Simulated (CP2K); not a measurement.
# CH9PSi2 (SMILES [SiH3]C[SiH2]P): MNDOD

Aim: the vertical ionisation energy of CH9PSi2 at MNDOD, from 2 runs. 

The results are computed with CP2K 2026.2.

3 further runs of the same task are left out: 3 set aside as unsound or not needed.

## (1) The system as given

CH9PSi2: 13 atoms, total charge 0, spin state singlet. As SMILES, `[SiH3]C[SiH2]P`. The shape comes from a force field and isn't a relaxed structure. This is one conformer, not always the lowest.

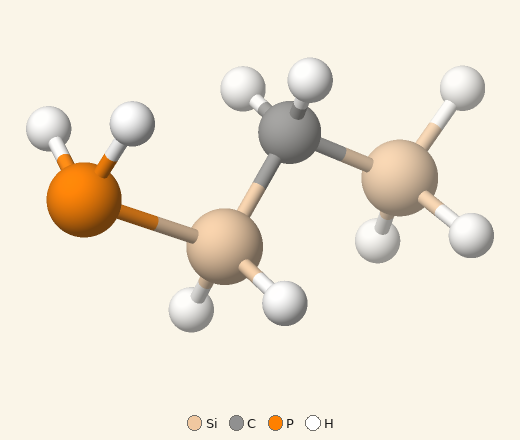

The structure, seen from a chosen angle (silicon light orange, carbon grey, phosphorus orange, hydrogen white).

## (2) A single-point energy at MNDOD

Input file gas.inp:

```
&FORCE_EVAL
  METHOD QUICKSTEP
  &DFT
    &QS
      METHOD MNDOD
      EPS_DEFAULT 1.0E-10
      &SE
        &COULOMB
          CUTOFF [angstrom] 50
          RC_RANGE [angstrom] 0
        &END COULOMB
        &EXCHANGE
          CUTOFF [angstrom] 50
          RC_RANGE [angstrom] 0
        &END EXCHANGE
      &END SE
    &END QS
    &POISSON
      PERIODIC NONE
      POISSON_SOLVER ANALYTIC
    &END POISSON
    &SCF
      SCF_GUESS ATOMIC
      EPS_SCF 1.0E-07
      MAX_SCF 80
      &DIAGONALIZATION
        ALGORITHM STANDARD
      &END DIAGONALIZATION
      &MIXING
        METHOD DIRECT_P_MIXING
        ALPHA 0.4
      &END MIXING
    &END SCF
    &PRINT
      &MOMENTS
        PERIODIC F
        REFERENCE COM
        MAX_MOMENT 1
      &END MOMENTS
      &MO ON
        ENERGIES T
        OCCUPATION_NUMBERS T
        NDIGITS 6
        &EACH
          QS_SCF 0
        &END EACH
        ADD_LAST NUMERIC
      &END MO
      &HIRSHFELD OFF
      &END HIRSHFELD
    &END PRINT
  &END DFT
  &SUBSYS
    &CELL
      ABC 16.6 16.6 15.4
      PERIODIC NONE
    &END CELL
    &COORD
      Si    -1.340300     1.281100    -0.730500
      C     -0.389700     0.369100     0.477500
      Si     0.685200    -0.721700    -0.522600
      P      2.039000    -1.901000     0.898900
      H     -0.526700     2.156600    -1.633200
      H     -2.308100     2.251800    -0.015900
      H     -2.194000     0.430200    -1.578300
      H     -0.998500    -0.195000     1.130100
      H      0.197600     1.067300     1.154700
      H      1.648800     0.056400    -1.341100
      H     -0.062700    -1.687600    -1.310000
      H      0.940000    -2.328200     1.773200
      H      2.329900    -0.814000     1.711900
    &END COORD
    &TOPOLOGY
      &CENTER_COORDINATES
      &END CENTER_COORDINATES
    &END TOPOLOGY
  &END SUBSYS
&END FORCE_EVAL
&GLOBAL
  PROJECT gas
  RUN_TYPE ENERGY
  PRINT_LEVEL MEDIUM
&END GLOBAL
```

Command:

```
$ OMP_NUM_THREADS=1 cp2k.psmp -i gas.inp -o gas.out
```

Log:

```text
CP2K| version string:                                       CP2K version 2026.2
[...]
 GLOBAL| Method name                                                        CP2K
[...]
 GLOBAL| Run type                                                         ENERGY
[...]
                             - Atoms:                                         13
[...]
                             - Spherical basis functions:                     40
[...]
 Number of electrons:                                                         26
[...]
     1 P_Mix/Diag. 0.40E+00    0.0     0.74817641       -14.1106981354 -1.41E+01
[...]
    22 DIIS/Diag.  0.51E-07    0.0     0.00000005       -20.6747448857 -7.11E-14
  *** SCF run converged in    22 steps ***
  Core-core repulsion energy [eV]:                           1501.99261900891406
  Core Hamiltonian energy [eV]:                              -821.55955917200959
  Two-electron integral energy [eV]:                        -2486.04295811725433
  Electronic energy [eV]:                                   -2064.58103823063675
  Total energy [eV]:                                         -562.58841922172257
  Atomic reference energy [eV]:                               563.10359202694190
  Heat of formation [kcal/mol]:                                11.88016805771703
[...]
 SE_DIPOLE| Moment [Debye]         -0.15843219       0.24666188      -1.36374528
 SE_DIPOLE| Derivative [a.u.]       0.00000000       0.00000000       0.00000000
 ENERGY| Total FORCE_EVAL ( QS ) energy [hartree]            -20.674744885720791
[...]
```

It took 0.86 s on 1 thread of Intel Xeon 6975P-C (Granite Rapids), shared host; peak memory 0.19 GiB.

## (3) The doublet cation, same level

Input file qs.inp:

```
&FORCE_EVAL
   METHOD QS
   &DFT
      CHARGE 1
      MULTIPLICITY 2
      SPIN_POLARIZED T
      &QS
         METHOD MNDOD
         EPS_DEFAULT 1.0E-10
         &SE
            &COULOMB
               CUTOFF [angstrom] 50
               RC_RANGE [angstrom] 0
            &END COULOMB
            &EXCHANGE
               CUTOFF [angstrom] 50
               RC_RANGE [angstrom] 0
            &END EXCHANGE
         &END SE
      &END QS
      &POISSON
         PERIODIC NONE
         POISSON_SOLVER ANALYTIC
      &END POISSON
      &SCF
         SCF_GUESS ATOMIC
         EPS_SCF 1.0E-07
         MAX_SCF 100
         ADDED_MOS 2
         &DIAGONALIZATION
            ALGORITHM STANDARD
         &END DIAGONALIZATION
         &MIXING
            METHOD DIRECT_P_MIXING
            ALPHA 0.4
         &END MIXING
      &END SCF
      &PRINT
         &MOMENTS
            PERIODIC F
            REFERENCE COM
            MAX_MOMENT 1
         &END MOMENTS
         &MO ON
            ENERGIES T
            OCCUPATION_NUMBERS T
            NDIGITS 6
            &EACH
               QS_SCF 0
            &END EACH
            ADD_LAST NUMERIC
         &END MO
         &HIRSHFELD OFF
         &END HIRSHFELD
      &END PRINT
   &END DFT
   &SUBSYS
      &CELL
         ABC 16.6 16.6 15.4
         PERIODIC NONE
      &END CELL
      &COORD
         Si    -1.340300     1.281100    -0.730500
         C     -0.389700     0.369100     0.477500
         Si     0.685200    -0.721700    -0.522600
         P      2.039000    -1.901000     0.898900
         H     -0.526700     2.156600    -1.633200
         H     -2.308100     2.251800    -0.015900
         H     -2.194000     0.430200    -1.578300
         H     -0.998500    -0.195000     1.130100
         H      0.197600     1.067300     1.154700
         H      1.648800     0.056400    -1.341100
         H     -0.062700    -1.687600    -1.310000
         H      0.940000    -2.328200     1.773200
         H      2.329900    -0.814000     1.711900
      &END COORD
      &TOPOLOGY
         &CENTER_COORDINATES
         &END CENTER_COORDINATES
      &END TOPOLOGY
   &END SUBSYS
&END FORCE_EVAL
&GLOBAL
   PROJECT_NAME qs
   RUN_TYPE ENERGY
   PRINT_LEVEL MEDIUM
&END GLOBAL
```

Command:

```
$ OMP_NUM_THREADS=1 cp2k.psmp qs.inp > qs.out
```

Log:

```text
CP2K| version string:                                       CP2K version 2026.2
[...]
 GLOBAL| Method name                                                        CP2K
[...]
 GLOBAL| Run type                                                         ENERGY
[...]
                             - Atoms:                                         13
[...]
                             - Spherical basis functions:                     40
[...]
 Number of electrons:                                                         13
[...]
     1 P_Mix/Diag. 0.40E+00    0.0     0.37055670       -14.0349695903 -1.40E+01
[...]
    23 DIIS/Diag.  0.35E-07    0.0     0.00000006       -20.3313981472  1.07E-14
  *** SCF run converged in    23 steps ***
  Core-core repulsion energy [eV]:                           1501.99261900891406
  Core Hamiltonian energy [eV]:                              -789.86478183750751
  Two-electron integral energy [eV]:                        -2530.74663299222175
  Electronic energy [eV]:                                   -2055.23809833361838
  Total energy [eV]:                                         -553.24547932470421
  Atomic reference energy [eV]:                               563.10359202694190
  Heat of formation [kcal/mol]:                               227.33349751379399
[...]
 SE_DIPOLE| Moment [Debye]         -6.09594910       5.79075937      -3.94525905
 SE_DIPOLE| Derivative [a.u.]       0.00000000       0.00000000       0.00000000
 ENERGY| Total FORCE_EVAL ( QS ) energy [hartree]            -20.331398147228207
[...]
```

Run time: 0.86 s. Hardware: 1 thread of Intel Xeon 6975P-C (Granite Rapids), shared host; peak memory 0.19 GiB.

## (4) Summary of results

Level: MNDOD.

```
                                          quantity           value
                     singlet CH9PSi2: total energy    -20.67474 Eh
                    singlet CH9PSi2: dipole moment          1.39 D
                      singlet CH9PSi2: HOMO energy        -9.75 eV
                singlet CH9PSi2: heat of formation   11.9 kcal/mol
                      doublet cation: total energy    -20.33140 Eh
doublet cation: HOMO energy (highest over α and β)       -15.80 eV
 doublet cation: LUMO energy (lowest over α and β)        -8.95 eV
                 doublet cation: heat of formation  227.3 kcal/mol
vertical ionisation energy (to the doublet cation)        9.343 eV
```

**Reading.** The vertical ionisation energy comes to 9.34 eV (215 kcal/mol).
